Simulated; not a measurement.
# Reading g(r): 61Al₂O₃–39P₂O₅ (mol %) glass

A 61Al₂O₃–39P₂O₅ (mol %) glass at 2.69 g/cm³. The cell comes from a melt at 4000 K, run with the pair potential of Pedone and co-workers (2006) and cooled to 300 K at 50 K/ps; the structure is a snapshot at 300 K. g(r) compares the number of pairs at each distance with that of a uniform spread of atoms, here smoothed by 0.07 Å.

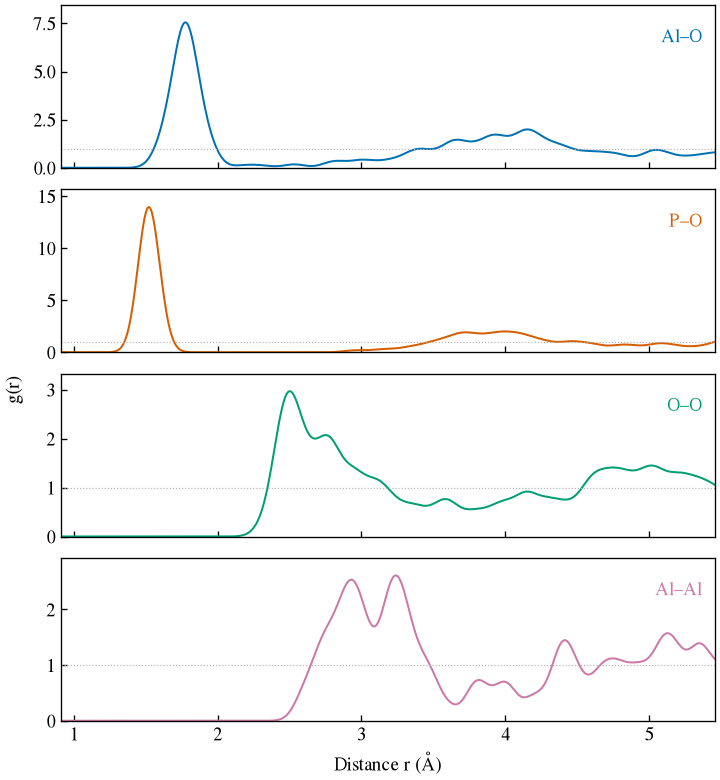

**Whose first peak comes first?** P–O, at 1.52 Å.

**How many O neighbours has an Al atom, and does the number depend on a cutoff?** g(r) of Al–O peaks at 1.8 Å. Counted to 2.2 Å, an Al atom has 4.1 O neighbours on average, and 0.1 Å more makes that 4.2.

Values given without a source come from calculations.

Run time: 18 s on 4 threads of Arm Neoverse V2, shared host (SCF, PBE, Al11P7O34, 104 atoms, k-mesh 1×1×1, cutoff 420 eV).
